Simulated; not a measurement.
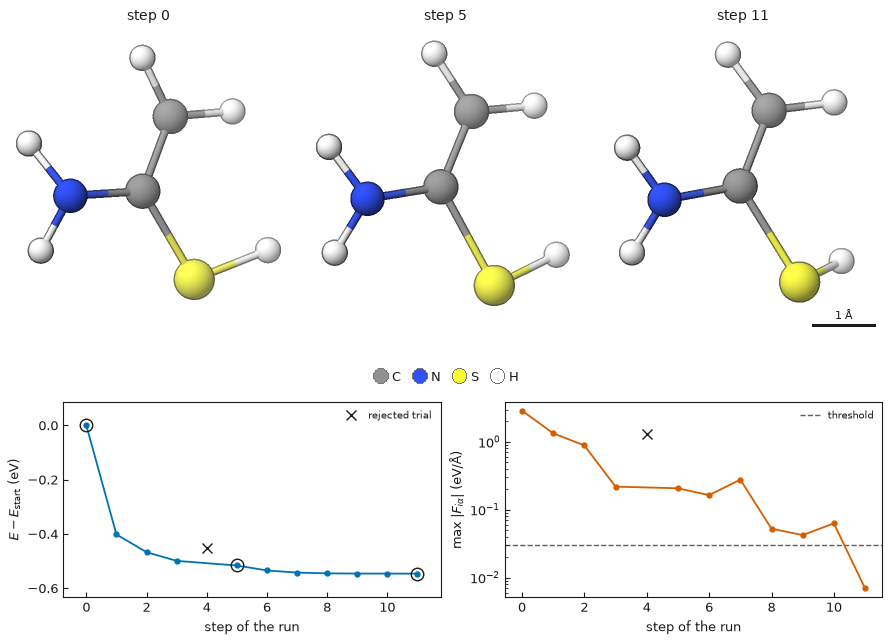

Frames of a relaxation of C2H5NS (coarse preliminary run), marked on the history of the run. The picture is a ball-and-stick view, seen from a free direction.

The start comes from a force field.

The calculation used an electronic-structure code, RKS PBE-D4/def2-SVP. (force threshold 0.03 eV/Å; at most 200 steps)

> Describe the path.

The largest move after the best rigid fit is that of an H atom, 0.45 Å. By element the largest moves are H 0.45 Å, S 0.40 Å, C 0.12 Å, N 0.10 Å. Near-neighbour distances that change, for instance: C–S 1.684 → 1.797 Å, H–N 1.081 → 1.023 Å, C–H 1.133 → 1.097 Å, C–H 1.071 → 1.101 Å. Among the angles between lasting bonds that change: N–C–S 120.5° → 110.3°, C–S–H 103.6° → 95.5°, C–C–N 120.1° → 125.9°. Among other motions, groups turn about C–S by about 40°, C–N by about 20°. Over 10 accepted moves (11 points after the start) the energy falls by 0.546 eV. The largest force component goes from 2.9 to 0.0069 eV/Å. The line search rejected the trial step at point 4 of the run, counted from 0. From step 0 to 5: the S atom moves most (0.22 Å), energy −0.516 eV. From step 5 to 11: an H atom moves most (0.27 Å), energy −0.030 eV.

The run behind this (9 atoms in its input) needed 18 s on 2 threads of Arm Neoverse V1. The command was `dft run in.yaml --threads 2 --pin off --events-out ev --progress --plain --max-ram 4352MiB`. The host was shared, and the program was a development build.
